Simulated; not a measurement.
# PrMg3: what a guessed cell relaxes into

The task: take a trial cell of PrMg3 to zero force and stress.

Program: an electronic-structure code. Level of theory: DFT PBE, scalar-relativistic, plane waves, PAW; 4f electrons in the core of a trivalent norm-conserving potential. These are calculated values, not measurements.

1 further run of the same task is left out (it didn't finish).

## 1. Starting point

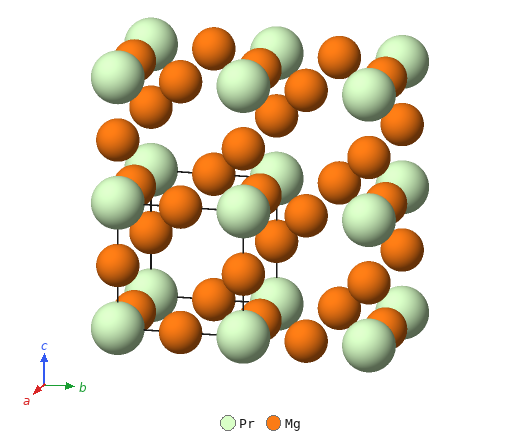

Start, viewed slightly off an axis; praseodymium light green, magnesium orange. 1×2×2 cells are drawn. Atoms on the faces are drawn again on the opposite ones.

Coordinates:

```xyz
4
Lattice="4.6318 0.0000 0.0000 0.0000 4.6318 0.0000 0.0000 0.0000 4.6318" Properties=species:S:1:pos:R:3 pbc="T T T"
Pr    0.0000    0.0000    0.0000
Mg    2.3159    0.0000    0.0000
Mg    0.0000    2.3159    0.0000
Mg    0.0000    0.0000    2.3159
```

The cell is invented: random cell by space group and Wyckoff sites (Pm-3m, No. 221). Lengths come from tabulated atomic sizes and are only a guess.

## 2. Probe: one point on a coarse mesh

input.yaml reads:

```yaml
crystal:
  lattice:
    - [4.63177285, 0.0, 0.0]
    - [0.0, 4.63177285, 0.0]
    - [0.0, 0.0, 4.63177285]
  atoms:
    - { symbol: Pr, position: [0.0, 0.0, 0.0] }
    - { symbol: Mg, position: [0.5, 0.0, 0.0] }
    - { symbol: Mg, position: [0.0, 0.5, 0.0] }
    - { symbol: Mg, position: [0.0, 0.0, 0.5] }
basis:
  ecutwfc: 660
kpoints:
  mp_grid: { grid: [4, 4, 4] }
hamiltonian:
  xc: pbe
  pseudopotentials:
    kind: paw
    paw: { Pr: "pseudopotentials/pbe/nc/lanthanide_3plus/Pr.nc.paw" }
scf:
  occupations: { method: gaussian, width: 0.1 }
  lower_state_search: "off"
output:
  forces: true
  stress: true
  eigenvalues: true
```

The run is started by

```bash
$ dft run input.yaml --threads 1 --pin off --max-ram 2560MiB --backend cpu --events-out ev --progress --plain --runs-dir out
```

Standard output, cut to the lines that bear on the results:

```text
Warning: RAYON_NUM_THREADS=1 ignored (pool sized by the plan → 1); use --threads N
Pr: read from a norm-conserving record beside PAW files; such a site has no one-centre terms, and under a hybrid no exact exchange with its core (scaled_semilocal), whatever hamiltonian.pseudopotentials.frozen_core_exchange says
[...]
Pseudopotentials: kind: paw
Pseudopotential: Pr, nc, valence charge 11, recommended cutoff 653.07327 eV (normal), <dir>
Pseudopotential: Mg, paw, valence charge 10, recommended cutoff 420 eV (normal), Mg.paw
Functional definition: PBE
[...]
Crystal: 4 atoms, lattice volume = 99.367 Å³
Basis set: ecut = 660 eV, 3887 PW (Γ), exchange–correlation on 80×80×80 points (8 copies of the dense FFT grid, shifted against one another)
Bands: 25, of which v1, the nominal top of the filled ones, is band 21 counted from 1 (20 counted from 0)
Symmetry: 48 space group operations
Space group: Pm-3m (ITA 221), of the structure as read, at distance tolerance 4.6e-5 Å
k-points: 10 of 64
[...]
SCF iter   1: F=—  HF=-6763.355406 eV  |F-HF|=—  |Δ(HF+E_count)|=         —  Δρ=6.02e-2  dr2=9.93e0  ethr=3.10e-3  ⟨swp⟩=5.7  Hψ=1122  notcnv=0
[...]
SCF iter   8: F=-6760.828085 eV  HF=-6760.828085 eV  |F-HF|=8.63e-9  |Δ(HF+E_count)|=   1.17e-7  Δρ=4.54e-6  dr2=8.04e-9  ethr=2.44e-10  ⟨swp⟩=8.6  Hψ=1113  notcnv=0
[...]
SCF converged after 8 iterations
Free energy (F): -6760.828085 eV
[...]
E sigma→0 (E₀):  -6760.817725 eV
Entropy (-TS):   -0.020720 eV (-5.180 meV/atom)
Fermi energy:    6.504285 eV
[...]
--- Forces (eV/Å), atoms counted from 1 ---
  atom   1  Pr    -0.00000000     0.00000000    -0.00000000
  atom   2  Mg    -0.00000000    -0.00000000     0.00000000
  atom   3  Mg     0.00000000     0.00000000     0.00000000
  atom   4  Mg     0.00000000    -0.00000000     0.00000000
[...]
--- Stress (GPa, compression-positive) ---
       35.475443       0.000000       0.000000
       -0.000000      35.475443       0.000000
        0.000000       0.000000      35.475443
  P = ⅓ Tr σ = 35.4754 GPa (354.754 kbar)
--- Band table (eV; the first three rows and the last of 10) ---
  k-point 0: bands = ["-69.1306", "-69.1275", "-69.1275", "-36.1422", "-36.1422", "-36.1422", "-35.7831", "-35.7831", "-35.7831", "-35.7803", "-35.7803", "-35.7803", "-29.3749", "-11.7482", "-11.7482", "-11.7482", "2.2511", "5.2460", "5.2460", "7.3196", "7.3196", "7.3196", "9.4197", [...]
[...]
```

Run time: 5 s. Hardware: 1 thread of Intel Xeon at 2.50GHz (Skylake/Cascade Lake), shared host; peak memory 0.37 GiB.

The probe gives pressure 35.5 GPa, largest force 0.00 eV/Å, gap on this mesh none (metal). A guess like this is first relaxed loosely on the coarse mesh.

## 3. Coarse relaxation

Edit input.yaml of step 2 so:

```diff
@@ -26 +26,6 @@
   eigenvalues: true
+relax:
+  adjacent_minimum: "off"
+  f_tol: 0.04
+  max_steps: 70
+  cell: { stress_tol: 0.4 }
```

The run is started by

```bash
$ dft run input.yaml --threads 1 --pin off --max-ram 2560MiB --backend cpu --events-out ev --progress --plain --runs-dir out
```

Standard output:

```text
Warning: RAYON_NUM_THREADS=1 ignored (pool sized by the plan → 1); use --threads N
Pr: read from a norm-conserving record beside PAW files; such a site has no one-centre terms, and under a hybrid no exact exchange with its core (scaled_semilocal), whatever hamiltonian.pseudopotentials.frozen_core_exchange says
Engine: dft, x86_64-unknown-linux-gnu
[... 4 set-up lines as earlier in the session ...]
  parameter kappa = 0.804
  parameter beta = 0.06672455060314922
  exchange = pbe_x(kappa = kappa, mu = beta*pi^2/3)
  correlation = pbe_c(beta = beta)
Crystal: 4 atoms, lattice volume = 99.367 Å³
Basis set: ecut = 660 eV, 3887 PW (Γ), exchange–correlation on 80×80×80 points (8 copies of the dense FFT grid, shifted against one another)
Bands: 25, of which v1, the nominal top of the filled ones, is band 21 counted from 1 (20 counted from 0)
[... 2 set-up lines as earlier in the session ...]
k-points: 10 of 64
Non-local potential: Pr, projectors of the file, l = 0: 2, l = 1: 2, l = 2: 2, l = 3: 1
Non-local potential: Mg, projectors of the file, l = 0: 3, l = 1: 2, l = 2: 1
PAW form: soft (Blöchl's): semilocal exchange-correlation on the pseudo side does not see the compensation charge
PAW one-centre angular grid: Mg, 110 points (default); XC on 64 Gauss nodes
Initial density: superposition of atomic densities (chi_scale 0.1, normalization cell, long waves kept (reshape's long-wave potential 0.00 eV rms))
Initial wavefunctions: pseudopotential atomic-orbital guess
Functional: x = pbe(κ = 0.804, μ = 0.2195149727645171), c = pbe(β = 0.06672455060314922)
SCF iter   1: F=—  HF=-6763.355406 eV  |F-HF|=—  |Δ(HF+E_count)|=         —  Δρ=6.02e-2  dr2=9.93e0  ethr=3.10e-3  ⟨swp⟩=5.7  Hψ=1122  notcnv=0
preconditioner: auto → LDOS  [insulator: Δε(μ)=0.146 eV  Ē_g=3.277 eV  σ=0.100 eV  W_gap=0.56  n_scr=26 (ndim 8)  ℏωp=11.2 eV  f_vac=0.019  D(μ)=5.03/eV (n_scr^D=32)  ε∞_Penn≈12.6  β→1.0]
SCF iter   2: F=—  HF=-6760.257274 eV  |F-HF|=—  |Δ(HF+E_count)|=    3.10e0  Δρ=2.80e-2  dr2=4.02e-1  ethr=3.10e-3  ⟨swp⟩=3.4  Hψ=631  notcnv=0  defer=3
SCF iter   3: F=—  HF=-6760.794683 eV  |F-HF|=—  |Δ(HF+E_count)|=   5.37e-1  Δρ=7.92e-3  dr2=2.07e-2  ethr=9.79e-4  ⟨swp⟩=3.3  Hψ=521  notcnv=0  defer=4
SCF iter   4: F=—  HF=-6760.827525 eV  |F-HF|=—  |Δ(HF+E_count)|=   3.28e-2  Δρ=2.82e-3  dr2=3.52e-3  ethr=5.05e-5  ⟨swp⟩=2.1  Hψ=492  notcnv=0  defer=4
SCF iter   5: F=—  HF=-6760.827934 eV  |F-HF|=—  |Δ(HF+E_count)|=   4.09e-4  Δρ=6.91e-4  dr2=5.04e-4  ethr=8.59e-6  ⟨swp⟩=2.0  Hψ=448  notcnv=0  defer=4
SCF iter   6: F=—  HF=-6760.828066 eV  |F-HF|=—  |Δ(HF+E_count)|=   1.32e-4  Δρ=1.10e-4  dr2=8.84e-6  ethr=1.23e-6  ⟨swp⟩=2.0  Hψ=320  notcnv=0  defer=4
SCF iter   7: F=—  HF=-6760.828085 eV  |F-HF|=—  |Δ(HF+E_count)|=   1.83e-5  Δρ=2.77e-5  dr2=7.99e-7  ethr=2.16e-8  ⟨swp⟩=2.0  Hψ=333  notcnv=0  defer=4
SCF iter   8: F=-6760.828085 eV  HF=-6760.828085 eV  |F-HF|=8.63e-9  |Δ(HF+E_count)|=   1.17e-7  Δρ=4.54e-6  dr2=8.04e-9  ethr=2.44e-10  ⟨swp⟩=8.6  Hψ=1113  notcnv=0
SCF 1 converged in 8 iterations: F = -6760.828085 eV  dr2 = 8.04e-9
relax step   1: F+E_penalty+E_count = -6760.82808472 eV  Δ(F+E_penalty+E_count) = +0.000e0 eV  max|allowed force component| = 2.107e-29 eV/Å  Δτ_max = 0.0000 Å  P = +35.475 GPa  Ω = 99.367 Å³  (8 SCF iters, dr2 threshold 1.00e-7 eV, accepted)
Crystal: 4 atoms, lattice volume = 114.619 Å³
Basis set: ecut = 660 eV, 4385 PW (Γ), exchange–correlation on 80×80×80 points (8 copies of the dense FFT grid, shifted against one another)
Initial density: handed on by an earlier stage of this run
Initial wavefunctions: those handed on with the density
iter 1 solved again at ethr=6.70e-4 eV; its pass at ethr=3.10e-3 eV (dr2=2.75e-1 eV) is discarded
SCF iter   1: F=—  HF=-6763.585885 eV  |F-HF|=—  |Δ(HF+E_count)|=         —  Δρ=9.20e-3  dr2=2.74e-1  ethr=6.70e-4  ⟨swp⟩=1.0  Hψ=1362  notcnv=0
preconditioner: auto → LDOS  [insulator: Δε(μ)=0.101 eV  Ē_g=3.065 eV  σ=0.100 eV  W_gap=0.51  n_scr=26 (ndim 8)  ℏωp=10.4 eV  f_vac=0.081  D(μ)=2.83/eV (n_scr^D=18)  ε∞_Penn≈12.5  β→1.0]
SCF iter   2: F=—  HF=-6763.501214 eV  |F-HF|=—  |Δ(HF+E_count)|=   8.47e-2  Δρ=3.02e-3  dr2=6.97e-3  ethr=6.68e-4  ⟨swp⟩=2.8  Hψ=352  notcnv=0
SCF iter   3: F=—  HF=-6763.510065 eV  |F-HF|=—  |Δ(HF+E_count)|=   8.85e-3  Δρ=8.91e-4  dr2=7.87e-4  ethr=1.70e-5  ⟨swp⟩=2.0  Hψ=383  notcnv=0
SCF iter   4: F=—  HF=-6763.510413 eV  |F-HF|=—  |Δ(HF+E_count)|=   3.48e-4  Δρ=3.34e-4  dr2=7.26e-5  ethr=1.92e-6  ⟨swp⟩=2.1  Hψ=451  notcnv=0
SCF iter   5: F=—  HF=-6763.510081 eV  |F-HF|=—  |Δ(HF+E_count)|=   3.32e-4  Δρ=7.27e-5  dr2=2.03e-6  ethr=1.77e-7  ⟨swp⟩=2.0  Hψ=452  notcnv=0
SCF iter   6: F=-6763.510086 eV  HF=-6763.510086 eV  |F-HF|=1.63e-7  |Δ(HF+E_count)|=   5.47e-6  Δρ=1.47e-5  dr2=9.81e-8  ethr=9.76e-10  ⟨swp⟩=7.0  Hψ=1085  notcnv=0
SCF 2 converged in 6 iterations: F = -6763.510086 eV  dr2 = 9.81e-8
relax step   2: F+E_penalty+E_count = -6763.51008621 eV  Δ(F+E_penalty+E_count) = -2.682e0 eV  max|allowed force component| = 6.344e-30 eV/Å  Δτ_max = 0.0000 Å  P = +22.054 GPa  Ω = 114.619 Å³  energy of the carried Pulay correction = -2.317e-4 eV  (6 SCF iters, dr2 threshold 4.00e-7 eV, accepted)
Crystal: 4 atoms, lattice volume = 131.358 Å³
Basis set: ecut = 660 eV, 5041 PW (Γ), exchange–correlation on 80×80×80 points (8 copies of the dense FFT grid, shifted against one another)
iter 1 solved again at ethr=7.37e-4 eV; its pass at ethr=3.10e-3 eV (dr2=3.02e-1 eV) is discarded
SCF iter   1: F=—  HF=-6765.414568 eV  |F-HF|=—  |Δ(HF+E_count)|=         —  Δρ=8.68e-3  dr2=3.01e-1  ethr=7.37e-4  ⟨swp⟩=1.0  Hψ=1366  notcnv=0
preconditioner: auto → LDOS  [metal: Δε(μ)=0.078 eV  Ē_g=2.811 eV  σ=0.100 eV  W_gap=0.41  n_scr=26 (ndim 8)  ℏωp=9.7 eV  f_vac=0.096  D(μ)=6.23/eV (n_scr^D=56)  β→1.0]
SCF iter   2: F=—  HF=-6765.315321 eV  |F-HF|=—  |Δ(HF+E_count)|=   9.92e-2  Δρ=3.37e-3  dr2=1.10e-2  ethr=7.35e-4  ⟨swp⟩=2.6  Hψ=349  notcnv=0
SCF iter   3: F=—  HF=-6765.335650 eV  |F-HF|=—  |Δ(HF+E_count)|=   2.03e-2  Δρ=1.26e-3  dr2=2.59e-3  ethr=2.69e-5  ⟨swp⟩=3.0  Hψ=498  notcnv=0
SCF iter   4: F=—  HF=-6765.336626 eV  |F-HF|=—  |Δ(HF+E_count)|=   9.76e-4  Δρ=5.13e-4  dr2=1.38e-4  ethr=6.33e-6  ⟨swp⟩=2.2  Hψ=417  notcnv=0
SCF iter   5: F=—  HF=-6765.336112 eV  |F-HF|=—  |Δ(HF+E_count)|=   5.13e-4  Δρ=1.57e-4  dr2=1.33e-5  ethr=3.37e-7  ⟨swp⟩=2.0  Hψ=452  notcnv=0
SCF iter   6: F=—  HF=-6765.336132 eV  |F-HF|=—  |Δ(HF+E_count)|=   1.97e-5  Δρ=3.92e-5  dr2=1.36e-6  ethr=3.24e-8  ⟨swp⟩=2.0  Hψ=325  notcnv=0
SCF iter   7: F=-6765.336133 eV  HF=-6765.336133 eV  |F-HF|=1.26e-8  |Δ(HF+E_count)|=   5.60e-7  Δρ=9.02e-6  dr2=7.24e-8  ethr=9.76e-10  ⟨swp⟩=7.0  Hψ=1057  notcnv=0
SCF 3 converged in 7 iterations: F = -6765.336133 eV  dr2 = 7.24e-8
relax step   3: F+E_penalty+E_count = -6765.33613273 eV  Δ(F+E_penalty+E_count) = -1.826e0 eV  max|allowed force component| = 1.083e-29 eV/Å  Δτ_max = 0.0000 Å  P = +13.829 GPa  Ω = 131.358 Å³  energy of the carried Pulay correction = -4.511e-4 eV  (7 SCF iters, dr2 threshold 4.00e-7 eV, accepted)
[... from here on, the SCF cycles and remarks between the steps are left out ...]
relax step   4: F+E_penalty+E_count = -6766.64935222 eV  Δ(F+E_penalty+E_count) = -1.313e0 eV  max|allowed force component| = 5.890e-28 eV/Å  Δτ_max = 0.0000 Å  P = +9.484 GPa  Ω = 149.651 Å³  energy of the carried Pulay correction = -6.578e-4 eV  (7 SCF iters, dr2 threshold 4.00e-7 eV, accepted)
relax step   5: F+E_penalty+E_count = -6767.60406669 eV  Δ(F+E_penalty+E_count) = -9.547e-1 eV  max|allowed force component| = 1.285e-29 eV/Å  Δτ_max = 0.0000 Å  P = +5.695 GPa  Ω = 170.101 Å³  energy of the carried Pulay correction = -8.568e-4 eV  (7 SCF iters, dr2 threshold 4.00e-7 eV, accepted)
relax step   6: F+E_penalty+E_count = -6768.18376978 eV  Δ(F+E_penalty+E_count) = -5.797e-1 eV  max|allowed force component| = 1.247e-29 eV/Å  Δτ_max = 0.0000 Å  P = +3.013 GPa  Ω = 191.756 Å³  energy of the carried Pulay correction = -1.038e-3 eV  (7 SCF iters, dr2 threshold 4.00e-7 eV, accepted)
relax step   7: F+E_penalty+E_count = -6768.46079180 eV  Δ(F+E_penalty+E_count) = -2.770e-1 eV  max|allowed force component| = 1.604e-29 eV/Å  Δτ_max = 0.0000 Å  P = +0.817 GPa  Ω = 215.800 Å³  energy of the carried Pulay correction = -1.212e-3 eV  (8 SCF iters, dr2 threshold 4.00e-7 eV, accepted)
relax step   8: F+E_penalty+E_count = -6768.48946795 eV  Δ(F+E_penalty+E_count) = -2.868e-2 eV  max|allowed force component| = 4.461e-29 eV/Å  Δτ_max = 0.0000 Å  P = +0.074 GPa  Ω = 226.344 Å³  energy of the carried Pulay correction = -1.281e-3 eV  (7 SCF iters, dr2 threshold 4.00e-7 eV, accepted)
relax step   9: F+E_penalty+E_count = -6768.89758319 eV  Δ(F+E_penalty+E_count) = -4.081e-1 eV  max|allowed force component| = 3.721e-29 eV/Å  Δτ_max = 0.0000 Å  P = +1.622 GPa  Ω = 226.344 Å³  stress off target by 1.62e0 GPa  SCF on the basis re-selected at this cell (its energy is not comparable with the rows above)  (8 SCF iters)
relax step  10: F+E_penalty+E_count = -6769.07985880 eV  Δ(F+E_penalty+E_count) = -1.823e-1 eV  max|allowed force component| = 1.759e-29 eV/Å  Δτ_max = 0.0000 Å  P = +0.618 GPa  Ω = 253.141 Å³  energy of the carried Pulay correction = -2.300e-4 eV  (7 SCF iters, dr2 threshold 4.00e-7 eV, accepted)
relax step  11: F+E_penalty+E_count = -6769.11892542 eV  Δ(F+E_penalty+E_count) = -3.907e-2 eV  max|allowed force component| = 3.409e-29 eV/Å  Δτ_max = 0.0000 Å  P = -0.112 GPa  Ω = 280.843 Å³  energy of the carried Pulay correction = -4.688e-4 eV  (8 SCF iters, dr2 threshold 4.00e-7 eV, accepted)
Basis set: ecut = 660 eV, 10827 PW (Γ), exchange–correlation on 120×120×120 points (8 copies of the dense FFT grid, shifted against one another)
iter 1 solved again at ethr=2.59e-8 eV; its pass at ethr=3.10e-3 eV (dr2=1.06e-5 eV) is discarded
SCF iter   1: F=—  HF=-6769.119707 eV  |F-HF|=—  |Δ(HF+E_count)|=         —  Δρ=6.56e-5  dr2=9.07e-7  ethr=2.59e-8  ⟨swp⟩=4.7  Hψ=2000  notcnv=0
preconditioner: auto → LDOS  [metal: Δε(μ)=0.026 eV  Ē_g=1.988 eV  σ=0.100 eV  W_gap=0.14  n_scr=32 (ndim 8)  ℏωp=6.6 eV  f_vac=0.244  D(μ)=10.26/eV (n_scr^D=80)  β→1.0]
SCF iter   2: F=—  HF=-6769.120095 eV  |F-HF|=—  |Δ(HF+E_count)|=   3.88e-4  Δρ=4.96e-6  dr2=1.97e-8  ethr=2.21e-9  ⟨swp⟩=2.0  Hψ=342  notcnv=0
SCF iter   3: F=-6769.120095 eV  HF=-6769.120095 eV  |F-HF|=4.82e-9  |Δ(HF+E_count)|=   9.06e-8  Δρ=7.18e-7  dr2=2.20e-9  ethr=6.24e-12  ⟨swp⟩=5.7  Hψ=1030  notcnv=0
SCF 12 converged in 3 iterations: F = -6769.120095 eV  dr2 = 2.20e-9
relax step  12: F+E_penalty+E_count = -6769.12009470 eV  Δ(F+E_penalty+E_count) = -1.169e-3 eV  max|allowed force component| = 3.997e-29 eV/Å  Δτ_max = 0.0000 Å  P = -0.101 GPa  Ω = 280.843 Å³  stress off target by 1.01e-1 GPa  SCF on the basis re-selected at this cell (its energy is not comparable with the rows above)  (3 SCF iters)
basis re-selected at this cell: Δ(F+E_penalty+E_count) = -1.169e-3 eV, ΔP = +0.011 GPa vs the last step (what re-selecting the basis moved, of the pressure what is left beyond the Pulay correction that the steps carried, after the strain that the cell walked since its last selection, with what the two solves' SCF thresholds leave and, on support functions, any second-order correction that the steps lacked; it is no measure of the basis error at this ecutwfc). The dense FFT grid was sized anew with the basis: this SCF ran on 60×60×60 points, the steps before it on 54×54×54, so part of this shift can come from that change (see relax.cell in the input reference). This SCF's stress stands 1.01e-1 GPa from its target on what of the cell is left free (relax.cell.stress_tol is 4.00e-1 GPa) and its largest allowed force component is 4.00e-29 eV/Å (relax.f_tol is 4.00e-2 eV/Å): within both
SCF converged after 3 iterations
Free energy (F): -6769.120095 eV
Harris-Foulkes:  -6769.120095 eV  (|F-HF|=4.82e-9)
Internal energy: -6769.068792 eV  (E = F + TS)
E sigma→0 (E₀):  -6769.094443 eV
Entropy (-TS):   -0.051303 eV (-12.826 meV/atom)
Fermi energy:    0.723319 eV
--- Per-component energies (eV) ---
  E_band       = -1407.518051
  E_kinetic    = 450.961679
  E_local      = -7382.798249  (includes V_loc(G=0)·N_el)
  E_nonlocal   = 353.127484
  E_hartree    = 2767.663793
  E_xc         = -310.684567
  E_vxc        = -273.837330  (∫ρ·V_xc dr)
  E_paw        = -880.192595  (= ΣΔE_a)
  E_vpaw       = -90.299737  (= ΣTr[D̂ρ^β])
  E_aug_tail   = -0.000004  (compensation charges beyond the density's cutoff)
  E_ewald      = -1767.146334
  E_smearing   = -0.051303  (= −TS)
  E_closure    = 0.000000  (closes the sum)
  Σ components = -6769.120095   (vs F -6769.120095, Δ=0.00e0)
--- Forces (eV/Å), atoms counted from 1 ---
  atom   1  Pr     0.00000000    -0.00000000     0.00000000
  atom   2  Mg     0.00000000     0.00000000    -0.00000000
  atom   3  Mg    -0.00000000     0.00000000     0.00000000
  atom   4  Mg    -0.00000000     0.00000000     0.00000000
  max |Σ_I F_I| component: 5.57e-29 eV/Å
--- Stress (GPa, compression-positive) ---
       -0.100658      -0.000000      -0.000000
       -0.000000      -0.100658      -0.000000
       -0.000000      -0.000000      -0.100658
  P = ⅓ Tr σ = -0.1007 GPa (-1.007 kbar)
--- Band table (eV; the first three rows and the last of 10) ---
  k-point 0: bands = ["-75.6892", "-75.6892", "-75.6892", "-42.4599", "-42.4599", "-42.4599", "-42.4599", "-42.4599", "-42.4599", "-42.4344", "-42.4344", "-42.4344", "-36.3779", "-18.3183", "-18.3183", "-18.3183", "-2.7645", "-1.0171", "-1.0171", "1.4075", "1.4075", "1.4075", "1.5992", "1.5992", "1.5992"]
  k-point 1: bands = ["-75.6892", "-75.6892", "-75.6892", "-42.4599", "-42.4599", "-42.4599", "-42.4599", "-42.4599", "-42.4599", "-42.4344", "-42.4344", "-42.4344", "-36.3778", "-18.3198", "-18.3182", "-18.3182", "-2.5875", "-1.0519", "-0.9872", "0.8881", "1.2005", "1.2005", "1.6134", "1.7479", "1.7479"]
  k-point 2: bands = ["-75.6892", "-75.6892", "-75.6892", "-42.4599", "-42.4599", "-42.4599", "-42.4599", "-42.4599", "-42.4599", "-42.4344", "-42.4344", "-42.4344", "-36.3777", "-18.3213", "-18.3182", "-18.3182", "-2.3518", "-1.1717", "-0.9559", "0.5659", "1.0763", "1.0763", "1.6278", "1.8205", "1.8205"]
  k-point 9: bands = ["-75.6892", "-75.6892", "-75.6892", "-42.4599", "-42.4599", "-42.4599", "-42.4598", "-42.4598", "-42.4598", "-42.4346", "-42.4343", "-42.4343", "-36.3774", "-18.3212", "-18.3212", "-18.3212", "-0.7825", "-0.7825", "-0.7825", "-0.5279", "0.4285", "0.4285", "0.4285", "0.8318", "0.8318"]
--- Relaxed structure (10 steps of the walk, 10 accepted, 2 SCFs on fresh bases) ---
  F+E_penalty+E_count = -6769.12009470 eV   max|allowed force component| = 3.997e-29 eV/Å   (the final SCF, on the basis selected at the relaxed cell)
  cell:  # Å, volume = 280.8429 Å³
    - [6.548690568547087, -1.7674419593803693e-33, 2.3111159332646844e-33]
    - [-3.853866065799875e-33, 6.548690568547086, -1.2839532962581571e-33]
    - [1.7975346147614213e-33, -7.703719777548943e-34, 6.548690568547086]
  atoms:
    - { symbol: Pr, position: [4.195982970166595e-37, 8.882625112173862e-39, -2.3687000578231703e-38] }
    - { symbol: Mg, position: [0.5, 5.118084048272117e-38, -3.722242934021376e-38] }
    - { symbol: Mg, position: [-5.414171464054737e-38, 0.49999999999999994, 7.106100177961481e-38] }
    - { symbol: Mg, position: [-5.414171519363861e-38, -1.9245687941192532e-37, 0.49999999999999994] }
```

Wall time 1.7 min (1 thread of Intel Xeon at 2.50GHz (Skylake/Cascade Lake), shared host); peak memory 0.59 GiB.

The steps of the relaxation:

| step | energy from step 1 (eV/cell) | largest force component (eV/Å) | pressure (GPa) | volume (Å³) |
| --- | --- | --- | --- | --- |
| 1 | 0.0000 | 0.0000 | 35.48 | 99.37 |
| 2 | -2.6820 | 0.0000 | 22.05 | 114.62 |
| 3 | -4.5080 | 0.0000 | 13.83 | 131.36 |
| 4 | -5.8213 | 0.0000 | 9.48 | 149.65 |
| 5 | -6.7760 | 0.0000 | 5.69 | 170.10 |
| 6 | -7.3557 | 0.0000 | 3.01 | 191.76 |
| 7 | -7.6327 | 0.0000 | 0.82 | 215.80 |
| 8 | -7.6614 | 0.0000 | 0.07 | 226.34 |
| 9 | -8.0695 | 0.0000 | 1.62 | 226.34 |
| 10 | -8.2518 | 0.0000 | 0.62 | 253.14 |
| 11 | -8.2908 | 0.0000 | -0.11 | 280.84 |
| 12 | -8.2920 | 0.0000 | -0.10 | 280.84 |

Step 1 is the start. Steps 9, 12 each repeat the geometry before them on a plane-wave basis chosen anew, so the energy can jump there without any move.

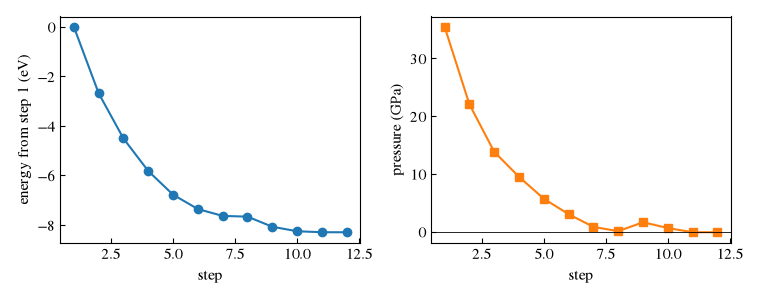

Energy and pressure along the relaxation.

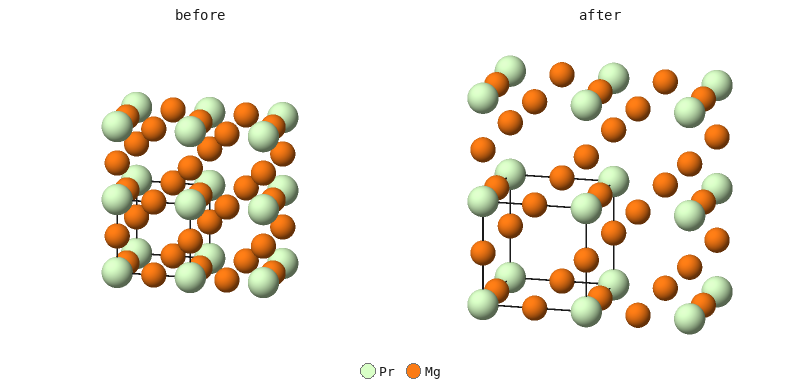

The structure before (left) and after (right) the relaxation, drawn at the same scale.

|  | before | after | change |
| --- | --- | --- | --- |
| a (Å) | 4.632 | 6.549 | +41.4 % |
| b (Å) | 4.632 | 6.549 | +41.4 % |
| c (Å) | 4.632 | 6.549 | +41.4 % |
| volume (Å³/atom) | 24.84 | 70.21 | +182.6 % |
| shortest distance (Å) | 2.316 | 3.274 | +41.4 % |
| space group (0.01 Å) | Pm-3m | Pm-3m | same |

Forces and stress were held to the start's 48 operations: a distortion of lower symmetry was not tested.

(Continued in part 2 of 2.)
